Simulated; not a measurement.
# CuN3 (built on the sites of a database entry of Sb3Au): relaxing the cell for a phonon run

Aim: bring CuN3 (built on the sites of a database entry of Sb3Au) to small forces and stress, as phonons need.

Program: an electronic-structure code. Level of theory: DFT LDA, scalar-relativistic, plane waves, PAW. Results are calculated unless marked as measured.

The structure was built from a prototype and need not be the compound's stable phase.

## (1) Starting point

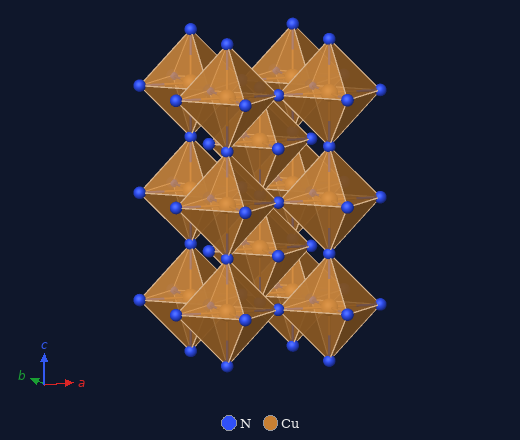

The starting structure, seen slightly off an axis (nitrogen blue, copper orange). 1×1×2 cells are drawn. This picture shows the conventional cell, with its axes. Some periodic images of atoms are drawn too.

## (2) Probe on a coarse mesh

A quick single point on a coarse mesh tells whether the cell has a gap and how far it is from rest, which sets the k mesh and smearing that follow.

Input file input.yaml:

```yaml
crystal:
  lattice:
    - [-2.24176, 2.24176, 2.24176]
    - [2.24176, -2.24176, 2.24176]
    - [2.24176, 2.24176, -2.24176]
  atoms:
    - { symbol: "N", position: [0.0, 0.5, 0.5] }
    - { symbol: "N", position: [0.5, 0.0, 0.5] }
    - { symbol: "N", position: [0.5, 0.5, 0.0] }
    - { symbol: Cu, position: [0.0, 0.0, 0.0] }
kpoints:
  mp_grid: { grid: [6, 6, 6] }
hamiltonian:
  xc: lda
scf:
  occupations: { method: gaussian, width: 0.1 }
output:
  forces: true
  stress: true
  eigenvalues: true
```

On the command line:

```sh
> dft run input.yaml --threads 8 --pin off --max-ram 14336MiB --backend cpu --events-out ev --progress --plain --runs-dir out
```

Numbers of over 12 decimals in the logs are rounded to 6 here.

The log of the run:

```text
Engine: dft, x86_64-unknown-linux-gnu
Pseudopotentials: kind: paw
Pseudopotential: N, paw, valence charge 5, recommended cutoff 420 eV (normal), N.paw
Pseudopotential: Cu, paw, valence charge 19, recommended cutoff 420 eV (normal), Cu.paw
Functional definition: SPW92
  exchange = slater_x
  correlation = pw_c
Crystal: 4 atoms, lattice volume = 45.064 Å³
Basis set: ecut = 420 eV, 935 PW (Γ)
[...]
P = ⅓ Tr σ = -43.9035 GPa (-439.035 kbar)
--- Band table (eV; the first three rows and the last of 16) ---
  k-point 0: bands = [... 13 lower, 4.1450, 4.1450, 4.5615, 4.5615, 4.5615, 9.3707, 9.3707, 9.3707]
  k-point 1: bands = [... 13 lower, 4.0308, 4.1201, 4.4851, 4.6645, 5.6955, 8.8291, 8.8800, 9.3929]
  k-point 2: bands = [... 13 lower, 4.3694, 4.3760, 4.6851, 4.9704, 6.9194, 7.6136, 7.6935, 9.4506]
  k-point 15: bands = [... 13 lower, 4.1434, 4.1434, 5.6044, 5.6044, 5.6044, 9.5156, 9.5156, 9.5156]
[key lines of the parts left out:]
SCF converged after 6 iterations
Free energy (F): -7666.100214 eV
Fermi energy:    6.095326 eV
```

Elapsed: 0.45 s, on 8 threads of Intel Xeon Platinum 8259CL at 2.50GHz (Skylake/Cascade Lake), shared host; peak memory 0.37 GiB.

Numbers from this step:

* pressure: -43.90 GPa
* volume per atom: 11.27 Å³
* gap on the k-mesh: 0 eV

The coarse mesh shows no gap and a pressure of -43.9 GPa.

## (3) Rough relaxation

The start is far from rest, so a relaxation with loose tolerances brings it close first.

Edit input.yaml of step 2 so:

```diff
@@ -20 +20,6 @@
   eigenvalues: true
+relax:
+  adjacent_minimum: "off"
+  f_tol: 0.05
+  max_steps: 80
+  cell: { stress_tol: 0.5 }
```

The log of the run:

```text
[...]
Crystal: 4 atoms, lattice volume = 45.064 Å³
Basis set: ecut = 420 eV, 935 PW (Γ)
Bands: 21, of which v1, the nominal top of the filled ones, is band 17 counted from 1 (16 counted from 0)
Symmetry: 48 space group operations
[...]
k-points: 16 of 216
[...]
F+E_penalty+E_count = -7669.25198311 eV   max|allowed force component| = 7.016e-30 eV/Å   (the final SCF, on the basis selected at the relaxed cell)
  cell:  # Å, volume = 29.5345 Å³
    - [-1.947256, 1.947256, 1.947256]
    - [1.947256, -1.947256, 1.947256]
    - [1.947256, 1.947256, -1.947256]
  atoms:
    - { symbol: N, position: [0, 0.5, 0.5] }
    - { symbol: N, position: [0.5, 0, 0.5] }
    - { symbol: N, position: [0.500000, 0.500000, 0] }
    - { symbol: Cu, position: [0, 0, 0] }
[key lines of the parts left out:]
SCF converged after 6 iterations
Free energy (F): -7669.251983 eV
Fermi energy:    13.400980 eV
P = ⅓ Tr σ = 0.0048 GPa (0.048 kbar)
```

Elapsed: 2.6 s, on 8 threads; peak memory 0.4 GiB.

Step by step:

| step | energy less that of the first step (eV) | largest force component (eV/Å) | pressure (GPa) | volume (Å³) |
| --- | --- | --- | --- | --- |
| 1 | 0.0000 | 0.0000 | -43.90 | 45.06 |
| 2 | -1.6875 | 0.0000 | -39.11 | 38.79 |
| 3 | -2.8737 | 0.0000 | -22.87 | 33.13 |
| 4 | -3.1650 | 0.0000 | -3.29 | 30.06 |
| 5 | -3.1719 | 0.0000 | -0.04 | 29.68 |
| 6* | -3.1513 | 0.0000 | -1.32 | 29.68 |
| 7 | -3.1528 | 0.0000 | 0.03 | 29.53 |
| 8* | -3.1518 | 0.0000 | 0.00 | 29.53 |

Relaxation steps marked * repeat the geometry before them on a plane-wave basis chosen anew for their cell, so energy and pressure can jump there.

Forces are held to the 48 operations that the run works with; a distortion that breaks them can't arise in this run.

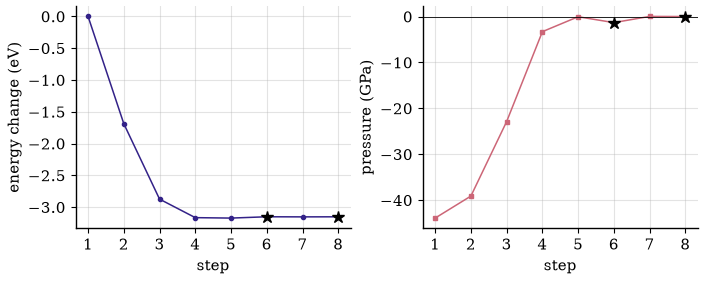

Energy and pressure along the relaxation. Stars mark steps on a basis chosen anew.

| cell as run | before | after | change |
| --- | --- | --- | --- |
| a (Å) | 3.883 | 3.373 | -13.1 % |
| b (Å) | 3.883 | 3.373 | -13.1 % |
| c (Å) | 3.883 | 3.373 | -13.1 % |
| volume (Å³/atom) | 11.27 | 7.38 | -34.5 % |

Final coordinates:

```xyz
4
Lattice="-1.9473 1.9473 1.9473 1.9473 -1.9473 1.9473 1.9473 1.9473 -1.9473" Properties=species:S:1:pos:R:3 pbc="T T T"
N     1.9473    0.0000    0.0000
N     0.0000    1.9473    0.0000
N     0.0000    0.0000    1.9473
Cu    0.0000    0.0000    0.0000
```

Numbers from this step:

- pressure: 0.004776 GPa
- volume per atom: 7.384 Å³

In this step the volume went from 11.27 to 7.38 Å³/atom.

## (4) Bringing the structure to rest

Harmonic phonons are second derivatives at a point where the forces vanish, and they are wanted at zero stress, so atoms and cell are relaxed first.

input.yaml, the sections that differ from step 3:

```yaml
crystal:
  lattice:
    - [-1.9472561891, 1.9472561891, 1.9472561891]
    - [1.9472561891, -1.9472561891, 1.9472561891]
    - [1.9472561891, 1.9472561891, -1.9472561891]
  atoms:
    - { symbol: "N", position: [0.0, 0.5, 0.5] }
    - { symbol: "N", position: [0.5, 0.0, 0.5] }
    - { symbol: "N", position: [0.5, 0.5, 0.0] }
    - { symbol: Cu, position: [0.0, 0.0, 0.0] }
kpoints:
  mp_grid: { grid: [16, 16, 16] }
relax:
  adjacent_minimum: "off"
  f_tol: 0.005
  max_steps: 80
  cell: { stress_tol: 0.05 }
# hamiltonian, scf, output: as in step 3
```

The log of the run:

```text
[...]
Crystal: 4 atoms, lattice volume = 29.534 Å³
Basis set: ecut = 420 eV, 603 PW (Γ)
Bands: 21, of which v1, the nominal top of the filled ones, is band 17 counted from 1 (16 counted from 0)
Symmetry: 48 space group operations
[...]
k-points: 145 of 4096
[...]
SCF iter   1: F=—  HF=-7669.385011 eV  |F-HF|=—  |Δ(HF+E_count)|=         —  Δρ=2.97e-2  dr2=1.17e-1  ethr=1.77e-3  ⟨swp⟩=3.9  Hψ=11350  notcnv=0
[...]
SCF iter   7: F=-7669.354700 eV  HF=-7669.354700 eV  |F-HF|=1.25e-8  |Δ(HF+E_count)|=   2.99e-7  Δρ=1.01e-5  dr2=2.28e-8  ethr=2.94e-10  ⟨swp⟩=5.0  Hψ=12572  notcnv=0
SCF 1 converged in 7 iterations: F = -7669.354700 eV  dr2 = 2.28e-8
[...]
relax step   1: F+E_penalty+E_count = -7669.35469966 eV  Δ(F+E_penalty+E_count) = +0.000e0 eV  max|allowed force component| = 3.167e-30 eV/Å  Δτ_max = 0.0000 Å  P = +0.777 GPa  Ω = 29.534 Å³  (7 SCF iters, dr2 threshold 1.00e-7 eV, accepted)
Crystal: 4 atoms, lattice volume = 29.577 Å³
[...]
SCF iter   6: F=-7669.354561 eV  HF=-7669.354561 eV  |F-HF|=8.91e-11  |Δ(HF+E_count)|=  4.09e-10  Δρ=1.00e-6  dr2=1.97e-10  ethr=7.84e-12  ⟨swp⟩=1.0  Hψ=9150  notcnv=0
SCF 2 converged in 6 iterations: F = -7669.354561 eV  dr2 = 1.97e-10
relax step   2: F+E_penalty+E_count = -7669.35456082 eV  Δ(F+E_penalty+E_count) = +1.388e-4 eV  max|allowed force component| = 3.792e-30 eV/Å  Δτ_max = 0.0000 Å  P = +0.370 GPa  Ω = 29.577 Å³  energy of the carried Pulay correction = -2.908e-4 eV  (6 SCF iters, dr2 threshold 4.00e-7 eV, accepted)
Crystal: 4 atoms, lattice volume = 29.616 Å³
[...]
SCF iter   6: F=-7669.354341 eV  HF=-7669.354341 eV  |F-HF|=6.55e-11  |Δ(HF+E_count)|=  4.37e-11  Δρ=8.82e-7  dr2=1.55e-10  ethr=6.63e-12  ⟨swp⟩=1.0  Hψ=9150  notcnv=0
SCF 3 converged in 6 iterations: F = -7669.354341 eV  dr2 = 1.55e-10
relax step   3: F+E_penalty+E_count = -7669.35434138 eV  Δ(F+E_penalty+E_count) = +2.194e-4 eV  max|allowed force component| = 4.053e-30 eV/Å  Δτ_max = 0.0000 Å  P = +0.002 GPa  Ω = 29.616 Å³  energy of the carried Pulay correction = -5.551e-4 eV  (6 SCF iters, dr2 threshold 3.42e-7 eV, accepted)
[...]
SCF iter   6: F=-7669.354848 eV  HF=-7669.354848 eV  |F-HF|=1.82e-12  |Δ(HF+E_count)|=  1.82e-12  Δρ=4.35e-8  dr2=5.75e-13  ethr=1.00e-12  ⟨swp⟩=2.9  Hψ=9924  notcnv=0
SCF 4 converged in 6 iterations: F = -7669.354848 eV  dr2 = 5.75e-13
relax step   4: F+E_penalty+E_count = -7669.35484767 eV  Δ(F+E_penalty+E_count) = -5.063e-4 eV  max|allowed force component| = 4.410e-30 eV/Å  Δτ_max = 0.0000 Å  P = +0.027 GPa  Ω = 29.616 Å³  stress off target by 2.70e-2 GPa  SCF on the basis re-selected at this cell (its energy is not comparable with the rows above)  (6 SCF iters)
basis re-selected at this cell: Δ(F+E_penalty+E_count) = -5.063e-4 eV, ΔP = +0.025 GPa vs the last step (what re-selecting the basis moved, of the pressure what is left beyond the Pulay correction that the steps carried, after the strain that the cell walked since its last selection, with what the two solves' SCF thresholds leave and, on support functions, any second-order correction that the steps lacked; it is no m [...]
SCF converged after 6 iterations
Free energy (F): -7669.354848 eV
[...]
Internal energy: -7669.348095 eV  (E = F + TS)
E sigma→0 (E₀):  -7669.351471 eV
Entropy (-TS):   -0.006753 eV (-1.688 meV/atom)
Fermi energy:    13.530361 eV
[...]
--- Stress (GPa, compression-positive) ---
        0.027003      -0.000000       0.000000
        0.000000       0.027003       0.000000
       -0.000000      -0.000000       0.027003
  P = ⅓ Tr σ = 0.0270 GPa (0.270 kbar)
--- Band table (eV; the first three rows and the last of 145) ---
  k-point 0: bands = [... 13 lower, 10.4788, 10.4788, 10.4788, 10.8523, 10.8523, 18.4337, 18.4337, 18.4337]
  k-point 1: bands = [... 13 lower, 9.9056, 10.1066, 10.4669, 11.1182, 11.4818, 18.3091, 18.3194, 18.4374]
  k-point 2: bands = [... 13 lower, 9.7177, 9.7986, 10.4287, 11.4040, 12.3028, 17.9450, 17.9894, 18.4469]
  k-point 144: bands = [... 13 lower, 10.6199, 10.6199, 12.2634, 12.2634, 12.2634, 18.7316, 18.7316, 18.7316]
--- Relaxed structure (3 steps of the walk, 3 accepted, 1 SCFs on fresh bases) ---
[...]
cell:  # Å, volume = 29.6157 Å³
    - [-1.949039, 1.949039, 1.949039]
    - [1.949039, -1.949039, 1.949039]
    - [1.949039, 1.949039, -1.949039]
  atoms:
    - { symbol: N, position: [0, 0.5, 0.5] }
    - { symbol: N, position: [0.5, 0, 0.5] }
    - { symbol: N, position: [0.5, 0.5, 0] }
    - { symbol: Cu, position: [0, 0, 0] }
```

It took 3.4 s on 8 threads; peak memory 0.49 GiB.

Little changed from the start: no atom moved by 0.005 Å and no cell edge by 0.1 %.

This step gave:

| Property | Result |
| --- | --- |
| pressure | 0.02700 GPa |
| volume per atom | 7.404 Å³ |

In this step the volume went from 7.38 to 7.40 Å³/atom.

## (5) Relaxing to small forces for the phonons

Phonons need a cell at rest on their own settings, so the relaxation is repeated with tight tolerances on forces and stress on the k mesh and occupations of the first response run.

Input file input.yaml:

```yaml
crystal:
  lattice:
    - [-1.9490392517, 1.9490392517, 1.9490392517]
    - [1.9490392517, -1.9490392517, 1.9490392517]
    - [1.9490392517, 1.9490392517, -1.9490392517]
  atoms:
    - { symbol: "N", position: [0.0, 0.5, 0.5] }
    - { symbol: "N", position: [0.5, 0.0, 0.5] }
    - { symbol: "N", position: [0.5, 0.5, 0.0] }
    - { symbol: Cu, position: [0.0, 0.0, 0.0] }
kpoints:
  mp_grid: { grid: [16, 16, 16] }
hamiltonian:
  xc: lda
scf:
  occupations: { method: methfessel_paxton, width: 0.2 }
output:
  forces: true
  stress: true
  eigenvalues: true
relax:
  adjacent_minimum: "off"
  f_tol: 0.001
  max_steps: 60
  cell: { stress_tol: 0.01 }
```

The log of the run:

```text
[...]
Crystal: 4 atoms, lattice volume = 29.616 Å³
Basis set: ecut = 420 eV, 603 PW (Γ)
Bands: 21, of which v1, the nominal top of the filled ones, is band 17 counted from 1 (16 counted from 0)
Symmetry: 48 space group operations
[...]
k-points: 145 of 4096
[...]
--- Relaxed structure (2 steps of the walk, 2 accepted, 1 SCFs on fresh bases) ---
[...]
cell:  # Å, volume = 29.6147 Å³
    - [-1.949017, 1.949017, 1.949017]
    - [1.949017, -1.949017, 1.949017]
    - [1.949017, 1.949017, -1.949017]
  atoms:
    - { symbol: N, position: [0, 0.500000, 0.500000] }
    - { symbol: N, position: [0.500000, 0, 0.500000] }
    - { symbol: N, position: [0.500000, 0.500000, 0] }
    - { symbol: Cu, position: [0, 0, 0] }
[key lines of the parts left out:]
SCF converged after 5 iterations
Free energy (F): -7669.350439 eV
Fermi energy:    13.532854 eV
P = ⅓ Tr σ = -0.0096 GPa (-0.096 kbar)
```

Run time: 2.5 s. Hardware: 8 threads; peak memory 0.48 GiB.

Little changed from the start: no atom moved by 0.005 Å and no cell edge by 0.1 %.

This step gave:

| Item | Value |
| --- | --- |
| pressure | -0.009637 GPa |

The forces vanish by symmetry and the pressure is -0.010 GPa, within the tolerances set. The cell now holds 7.40 Å³/atom.

## (6) Results

```
space group after relaxation (within 0.01 Å) : Im-3m
lattice constant a                           : 3.898 Å
lattice constant b                           : 3.898 Å
lattice constant c                           : 3.898 Å
volume per atom                              : 7.40 Å³
```

The forces vanish by symmetry and the pressure is -0.010 GPa, within the tolerances set. The cell now holds 7.40 Å³/atom. The relaxation keeps the symmetry of its start, so it says nothing on stability against lower symmetry. The starting cell was built on a prototype and not taken from a measurement, so the phase need not exist.

[Logs are printed without paths, hosts, clocks, repeated set-up lines and the standing remarks that a program may print on its own settings, such as how far it seeks lower states.]

[Hosts, paths, dates, database ids (printed as entryN), source tags and the programs' standing remarks are cut or masked in the printed files.]
